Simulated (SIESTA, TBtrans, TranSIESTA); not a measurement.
# Green-function transport: Ge chain with one H atom in line, part 3 of 4

How does Ge chain with one H atom in line carry current as the voltage rises? The current runs along the third cell vector; the first and last atoms are layers of the leads.

SIESTA 5.4.2, TranSIESTA 5.4.2 and TBtrans 5.4.2; PBEsol, numerical atomic orbitals (DZP), PseudoDojo norm-conserving files converted to PSML; Green functions with half-infinite leads (the session's first sound run).

So far, transmission at the Fermi level: step 4 (T(E) at 0 V) 2.83. Also open channels of the lead: step 4 3.00.

**6. Transmission and current under bias, bias -0.3 V**

This step: PBEsol, numerical atomic orbitals (DZP), PseudoDojo norm-conserving files converted to PSML; open system by non-equilibrium Green functions (TBtrans 5.4.2).

The transmission is formed anew from the Hamiltonian under bias, and the current is its integral weighted by the difference of the leads' Fermi functions.

TBT.fdf reads:

```
TS.Voltage -0.3 eV
%block TBT.k
  1 0 0 0.0
  0 1 0 0.0
  0 0 1 0.0
%endblock TBT.k
%block TBT.Contour.line
  from -2.0125 eV to 2.0125 eV
  delta 0.025 eV
  method mid-rule
%endblock TBT.Contour.line
TBT.T.Bulk true
TBT.DOS.Gf true
TBT.T.Eig 3
TBT.Elecs.Eta 0.0001 eV
TBT.DOS.A true
TBT.Current.Orb true
%include DEV.fdf
```

Command:

```sh
$ OMP_NUM_THREADS=1 mpirun -n 2 tbtrans TBT.fdf > main.tbt-0.3.out
```

Output:

```text
[set-up: chosen lines alone; mixer, timer, moment and ruler lines and repeats of a warning are left out throughout]
                           *  WELCOME TO TBtrans  *
reinit: Reading from file TBT.fdf
reinit: System Label: DEV
tbt: Number of transport k-points = 1
tbt: Electronic temperature (reference)             =  300.0000 K
tbt: Voltage                                        =   -0.3000 Volts
tbt:           >> Electrodes <<
tbt: >> Left
tbt:   Chemical shift                               =   -0.150000 eV
tbt:   Electronic temperature                       =  300.000000 K
tbt:   Electrode self-energy imaginary Eta          =  0.1000E-03 eV
tbt: >> Right
tbt:   Chemical shift                               =    0.150000 eV
tbt:   Electronic temperature                       =  300.000000 K
tbt:   Electrode self-energy imaginary Eta          =  0.1000E-03 eV
ts:              >> TBtrans contour <<
 Left principal cell is perfect!
 Right principal cell is perfect!
Region (5): [A]-device
  [ 5 -- 9 ]
  [ 1 -- 4 ]
  [ 5 -- 8 ]
  [ 10 -- 13 ]
  [ 6 -- 9 ]
Region (2): [TRI] device region
tbt: [memory] sum of electrode and sparse: 1.138 MB
tbt: Estimated file size of DEV.TBT.nc: 3.411 MB
[...]
Currents (ensure entire Fermi function window):
Left -> Right, V [V] / I [A]: -.300000     V / -.327769E-04 A
Left -> Right, V [V] / P [W]: -.300000     V / -.490385E-05 W
```

Run time: 4.4 s. Hardware: 2 MPI ranks of Arm Neoverse V1, shared host; peak memory 0.18 GiB.

Numbers from this step:

```
transmission at the Fermi level : 2.821
current                         : -6.56e-5 A, both spins
```

One spin; bias -0.3 V. Transmission against energy, zero at the mean Fermi level:

```
energy (eV)  transmission
    -2.0000         1.000
    -1.7500         0.999
    -1.5000         0.997
    -1.2500         0.996
    -1.0000          2.07
    -0.7500          2.81
    -0.5000          2.84
    -0.3750          2.85
    -0.2500          2.84
     0.0000          2.82
     0.2500          2.79
     0.5000          2.76
     0.7500          2.73
     1.0000          2.70
     1.2500          2.67
     1.5000          2.64
     1.7500          2.62
     2.0000          2.59
```

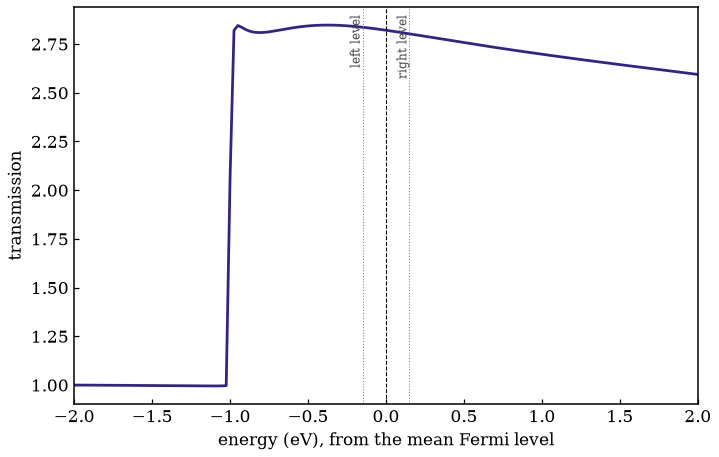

Transmission against energy.

The current is -65.6 μA for both spins, so I/V is 2.82 G0. TBtrans prints one spin, half of that. By hand: Landauer's sum over the window from -0.15 to 0.15 eV: T at five even points is 2.84, 2.83, 2.82, 2.81, 2.80, Simpson's rule gives a mean of 2.82, and I ≈ 77.48 µS × 2.82 × -0.3 V = -65.6 μA, with sharp Fermi edges.

**7. Self-consistent junction under bias, bias -0.6 V**

This step: PBEsol, numerical atomic orbitals (DZP), PseudoDojo norm-conserving files converted to PSML; open system by non-equilibrium Green functions (TranSIESTA 5.4.2).

The bias moves on to -0.6 V from the last converged density.

DEV.fdf reads:

```
SystemLabel DEV
NumberOfAtoms 13
NumberOfSpecies 2
%block ChemicalSpeciesLabel
  1 32 Ge
  2 1 H
%endblock ChemicalSpeciesLabel
LatticeConstant 1.0 Ang
%block LatticeVectors
  9.000000 0.000000 0.000000
  0.000000 9.000000 0.000000
  0.000000 0.000000 28.685800
%endblock LatticeVectors
AtomicCoordinatesFormat Ang
%block AtomicCoordinatesAndAtomicSpecies
  4.500000 4.500000 1.175000 1
  4.500000 4.500000 3.525000 1
  4.500000 4.500000 5.875000 1
  4.500000 4.500000 8.225000 1
  4.500000 4.500000 10.575000 1
  4.500000 4.500000 12.925000 1
  4.500000 4.500000 14.342900 2
  4.500000 4.500000 15.760800 1
  4.500000 4.500000 18.110800 1
  4.500000 4.500000 20.460800 1
  4.500000 4.500000 22.810800 1
  4.500000 4.500000 25.160800 1
  4.500000 4.500000 27.510800 1
%endblock AtomicCoordinatesAndAtomicSpecies
XC.Functional GGA
XC.Authors PBEsol
PAO.BasisSize DZP
PAO.EnergyShift 0.01 Ry
PAO.SplitNorm 0.15
Mesh.Cutoff 250 Ry
ElectronicTemperature 300 K
Spin non-polarized
MaxSCFIterations 120
SCF.MustConverge true
SCF.DM.Tolerance 0.002
SCF.H.Tolerance 0.03 eV
TS.SCF.DM.Tolerance 0.0001
TS.SCF.H.Tolerance 3.675e-04 Ry
SCF.Mixer.Method Pulay
SCF.Mixer.Weight 0.1
SCF.Mixer.History 4
WriteMullikenPop 1
%block kgrid.MonkhorstPack
  1 0 0 0.0
  0 1 0 0.0
  0 0 6 0.0
%endblock kgrid.MonkhorstPack
%block TS.Elecs
  Left
  Right
%endblock TS.Elecs
%block TS.Elec.Left
  HS ELEC.TSHS
  chemical-potential Left
  semi-inf-direction -A3
  electrode-position 1
  bulk true
  Eta 0.0001 eV
  Out-of-core true
  tbt.Out-of-core false
%endblock TS.Elec.Left
%block TS.Elec.Right
  HS ELEC.TSHS
  chemical-potential Right
  semi-inf-direction +A3
  electrode-position end -1
  bulk true
  Eta 0.0001 eV
  Out-of-core true
  tbt.Out-of-core false
%endblock TS.Elec.Right
%block TS.ChemPots
  Left
  Right
%endblock TS.ChemPots
%block TS.ChemPot.Left
  mu V/2
  contour.eq
    begin
      C-Left
      T-Left
    end
%endblock TS.ChemPot.Left
%block TS.Contour.C-Left
  part circle
  from -50.0 eV + V/2 to -10 kT + V/2
  points 25
  method g-legendre
%endblock TS.Contour.C-Left
%block TS.Contour.T-Left
  part tail
  from prev to inf
  points 10
  method g-fermi
%endblock TS.Contour.T-Left
%block TS.ChemPot.Right
  mu -V/2
  contour.eq
    begin
      C-Right
      T-Right
    end
%endblock TS.ChemPot.Right
%block TS.Contour.C-Right
  part circle
  from -50.0 eV - V/2 to -10 kT - V/2
  points 25
  method g-legendre
%endblock TS.Contour.C-Right
%block TS.Contour.T-Right
  part tail
  from prev to inf
  points 10
  method g-fermi
%endblock TS.Contour.T-Right
TS.Elecs.Neglect.Principal true
TS.Contours.Eq.Pole 2.5 eV
%block TS.Contours.nEq
  neq
%endblock TS.Contours.nEq
%block TS.Contour.nEq.neq
  part line
  from -|V|/2 - 5 kT to |V|/2 + 5 kT
  delta 0.02 eV
  method mid-rule
%endblock TS.Contour.nEq.neq
SaveElectrostaticPotential true
DM.UseSaveDM true
SolutionMethod transiesta
TS.Voltage -0.6 eV
TS.SCF.dQ.Converge false
TS.Contours.nEq.Eta 0.005 eV
```

Command:

```sh
$ OMP_NUM_THREADS=1 mpirun -n 2 siesta DEV.fdf > main.scf-0.6.out
```

Output:

```text
[...]
initatomlists: Number of atoms, orbitals, and projectors:     13   221   221
siesta: k-grid: Number of k-points = 4
ts: Voltage                                         =   -0.6000 Volts
Attempting to read DM, EDM from TSDE file... Succeeded...
InitMesh: MESH = 90 x 90 x 288 = 2332800
[...]
iscf     Eharris(eV)        E_KS(eV)     FreeEng(eV)     dDmax    Ef(eV) dHmax(eV)
[...]
ts-scf:   11   -33426.796623   -33426.795302   -33426.795302  0.000217 -4.587940  0.007445
ts-q:    56.068    55.009     0.982    55.009     0.930  0.145E-02
[...]
ts-q:    56.069    55.009     0.982    55.009     0.930  0.191E-02
ts-scf:   14   -33426.791177   -33426.792976   -33426.792976  0.000069 -4.587940  0.003321
[...]
SCF Convergence by DM+H criterion
max |DM_out - DM_in|         :     0.0000689030
max |H_out - H_in|      (eV) :     0.0033211371
     Q(TS) - Q(dev)          :     0.0019132200
SCF cycle converged after 14 iterations
Total charge                  [Q]  :    169.00191
Excess charge                [dQ]  :  1.91322E-03
siesta:         Total =  -29102.825666
siesta:         Fermi =      -4.587940
dhscf: Vacuum level (max, mean) =    0.314688   -0.027707 eV
Job completed
```

The job ended after 28 s (2 MPI ranks; peak memory 0.68 GiB).

The potential energy less that at 0 V, bias -0.6 V oscillates, so the rows of the table below give means over windows of 5.08 Å about each position, cut where the curve ends. Its maxima inside the range that stand out by 2 % of the span (Å: eV): 5.7: -0.252, 10.8: -0.0335, 15.9: 0.0725, 20.2: 0.327. Its minima: 8.6: -0.339, 12.9: -0.107, 18.0: -0.0197, 22.8: 0.242.

Electrostatic, mean over the points within 1.5 Å of the atoms' projections. Table of potential energy less that at 0 V, bias -0.6 V by z; means over each step:

```
z (Å)  potential energy less that at 0 V, bias -0.6 V (eV)
 2.54                                               -0.273
 7.62                                               -0.262
12.70                                              -0.0594
17.78                                               0.0947
22.86                                                0.258
27.94                                                0.282
```

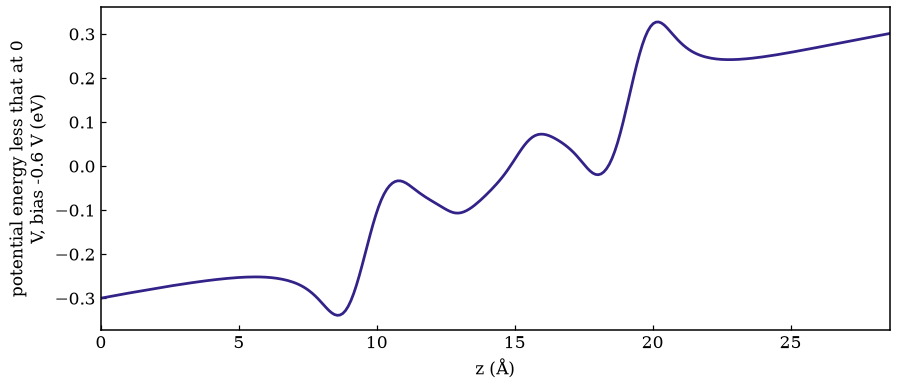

Potential energy less that at 0 V, bias -0.6 V, plotted against z.

The open region is not held to a fixed charge; it ends 0.0019 electron over neutrality, which is small. Over a third of the bias falls in the electrode layers or within 2 Å of them; a longer scattering region was not tried.

**8. Transmission and current under bias, bias -0.6 V**

This step: PBEsol, numerical atomic orbitals (DZP), PseudoDojo norm-conserving files converted to PSML; open system by non-equilibrium Green functions (TBtrans 5.4.2).

Edit TBT.fdf of step 6 so:

```diff
@@ -1,2 +1,2 @@
-TS.Voltage -0.3 eV
+TS.Voltage -0.6 eV
 %block TBT.k
```

Command:

```sh
$ OMP_NUM_THREADS=1 mpirun -n 2 tbtrans TBT.fdf > main.tbt-0.6.out
```

Output:

```text
[set-up: chosen lines alone; mixer, timer, moment and ruler lines and repeats of a warning are left out throughout]
                           *  WELCOME TO TBtrans  *
reinit: Reading from file TBT.fdf
reinit: System Label: DEV
tbt: Number of transport k-points = 1
tbt: Electronic temperature (reference)             =  300.0000 K
tbt: Voltage                                        =   -0.6000 Volts
tbt:           >> Electrodes <<
tbt: >> Left
tbt:   Chemical shift                               =   -0.300000 eV
tbt:   Electronic temperature                       =  300.000000 K
[...]
tbt:   Chemical shift                               =    0.300000 eV
tbt:   Electronic temperature                       =  300.000000 K
tbt:   Electrode self-energy imaginary Eta          =  0.1000E-03 eV
ts:              >> TBtrans contour <<
 Left principal cell is perfect!
 Right principal cell is perfect!
Region (5): [A]-device
  [ 5 -- 9 ]
  [ 1 -- 4 ]
  [ 5 -- 8 ]
  [ 10 -- 13 ]
  [ 6 -- 9 ]
Region (2): [TRI] device region
tbt: [memory] sum of electrode and sparse: 1.138 MB
tbt: Estimated file size of DEV.TBT.nc: 3.411 MB
[...]
Currents (ensure entire Fermi function window):
Left -> Right, V [V] / I [A]: -.600000     V / -.647758E-04 A
Left -> Right, V [V] / P [W]: -.600000     V / -.193432E-04 W
```

Elapsed: 4.3 s, on 2 MPI ranks; peak memory 0.19 GiB.

One spin; bias -0.6 V. Table of transmission by energy, zero at the mean Fermi level:

```
energy (eV)  transmission
     -2.000         1.000
     -1.800         0.999
     -1.600         0.998
     -1.400         0.997
     -1.200         0.996
     -1.000         0.995
     -0.800          2.78
     -0.600          2.79
     -0.400          2.82
     -0.350          2.82
     -0.200          2.81
      0.000          2.79
      0.200          2.76
      0.400          2.74
      0.600          2.72
      0.800          2.71
      1.000          2.70
      1.200          2.68
      1.400          2.66
      1.600          2.64
      1.800          2.62
      2.000          2.60
```

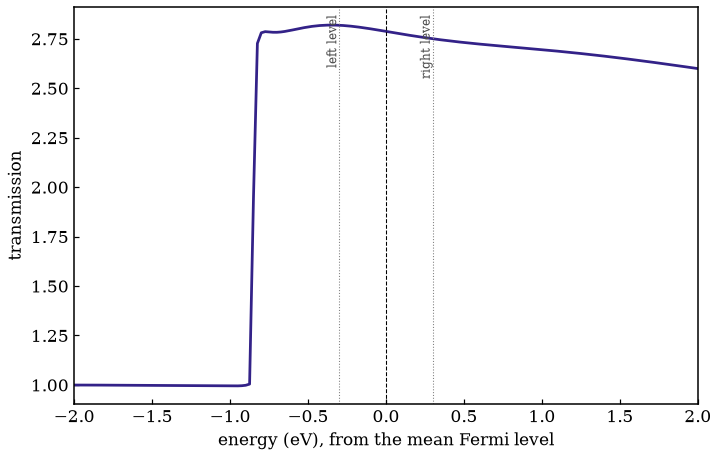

Transmission against energy.

The current is -130 μA for both spins, so I/V is 2.79 G0. TBtrans prints one spin, half of that.

**9. Self-consistent junction under bias, bias -0.9 V**

This step: PBEsol, numerical atomic orbitals (DZP), PseudoDojo norm-conserving files converted to PSML; open system by non-equilibrium Green functions (TranSIESTA 5.4.2).

The bias moves on to -0.9 V from the last converged density.

Edit DEV.fdf of step 7 so:

```diff
@@ -134,3 +134,3 @@
 SolutionMethod transiesta
-TS.Voltage -0.6 eV
+TS.Voltage -0.9 eV
 TS.SCF.dQ.Converge false
```

Command:

```sh
$ OMP_NUM_THREADS=1 mpirun -n 2 siesta DEV.fdf > main.scf-0.9.out
```

Output:

```text
[...]
initatomlists: Number of atoms, orbitals, and projectors:     13   221   221
siesta: k-grid: Number of k-points = 4
ts: Voltage                                         =   -0.9000 Volts
Attempting to read DM, EDM from TSDE file... Succeeded...
InitMesh: MESH = 90 x 90 x 288 = 2332800
[...]
iscf     Eharris(eV)        E_KS(eV)     FreeEng(eV)     dDmax    Ef(eV) dHmax(eV)
[...]
ts-scf:   12   -33426.642401   -33426.648223   -33426.648223  0.000410 -4.587940  0.007302
ts-q:    56.084    55.009     0.985    55.009     0.904 -0.583E-02
[...]
ts-q:    56.084    55.009     0.985    55.009     0.904 -0.558E-02
ts-scf:   15   -33426.641854   -33426.643964   -33426.643964  0.000081 -4.587940  0.001652
[...]
SCF Convergence by DM+H criterion
max |DM_out - DM_in|         :     0.0000811571
max |H_out - H_in|      (eV) :     0.0016518045
     Q(TS) - Q(dev)          :    -0.0055786386
SCF cycle converged after 15 iterations
Total charge                  [Q]  :    168.99442
Excess charge                [dQ]  : -5.57864E-03
siesta:         Total =  -29102.676654
siesta:         Fermi =      -4.587940
dhscf: Vacuum level (max, mean) =    0.465109   -0.042783 eV
Job completed
```

Elapsed: 30 s, on 2 MPI ranks; peak memory 0.69 GiB.

The potential energy less that at 0 V, bias -0.9 V oscillates, so the rows of the table below give means over windows of 5.18 Å about each position, cut where the curve ends. Its maxima inside the range that stand out by 2 % of the span (Å: eV): 5.5: -0.381, 10.8: -0.0850, 15.9: 0.123, 20.2: 0.482. Its minima: 8.6: -0.510, 12.9: -0.198, 18.0: -0.0571, 22.7: 0.355.

Electrostatic, mean over the points within 1.5 Å of the atoms' projections. Potential energy less that at 0 V, bias -0.9 V against z; means over each step:

```
z (Å)  potential energy less that at 0 V, bias -0.9 V (eV)
 2.59                                               -0.410
 7.77                                               -0.390
12.95                                               -0.107
18.13                                                0.160
23.31                                                0.376
28.49                                                0.426
```

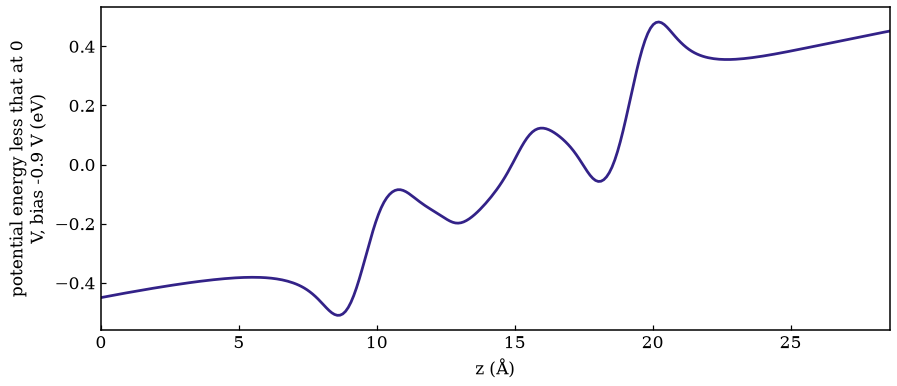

Potential energy less that at 0 V, bias -0.9 V against z.

The open region is not held to a fixed charge; it ends 0.0056 electron under neutrality, which is small. Over a third of the bias falls in the electrode layers or within 2 Å of them; a longer scattering region was not tried.

**10. The series together**

The series side by side:

```
bias (V)  excess charge of the open region (e)
    -0.9                              -0.00558
    -0.6                               0.00191
    -0.3                               0.00599
```

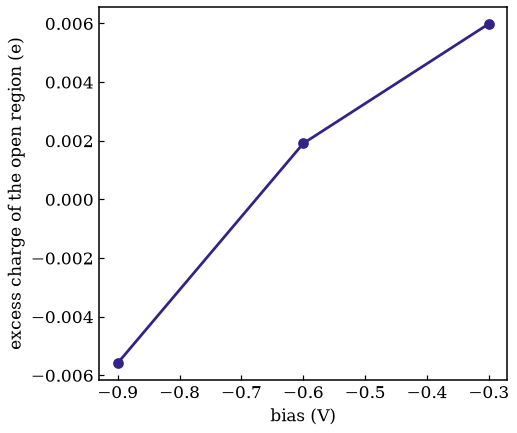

The series as plots.

The potential energy less that at 0 V (-0.9) oscillates, so the rows of the table below give means over windows of 5.18 Å about each position, cut where the curve ends. Its maxima inside the range that stand out by 2 % of the span (Å: eV): 5.5: -0.381, 10.8: -0.0850, 15.9: 0.123, 20.2: 0.482. Its minima: 8.6: -0.510, 12.9: -0.198, 18.0: -0.0571, 22.7: 0.355.

The runs together. Table of potential energy less that at 0 V by z; means over each step:

```
z (Å)  -0.9 (eV)  -0.6 (eV)  -0.3 (eV)
 2.59     -0.410     -0.273     -0.136
 7.77     -0.390     -0.254     -0.126
12.95     -0.107    -0.0529    -0.0185
18.13      0.160      0.114     0.0614
23.31      0.376      0.254      0.129
28.49      0.426      0.285      0.143
```

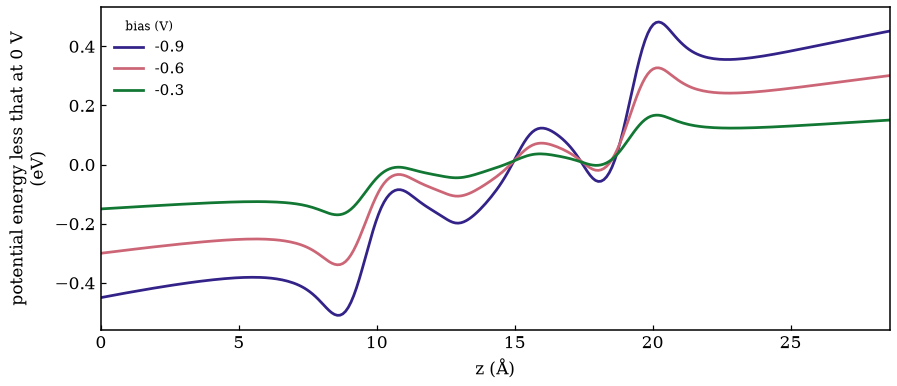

Potential energy less that at 0 V, plotted against z.

(Continued in part 4 of 4.)

[Logs are printed without paths, hosts, clocks, repeated set-up lines and the standing remarks that a program may print on its own settings, such as how far it seeks lower states.]

[Hosts, paths, dates, database ids (printed as entryN), source tags and the programs' standing remarks are cut or masked in the printed files.]

[The hand estimate by Mott's formula is printed only where it lies within 25 % of the full integral.]
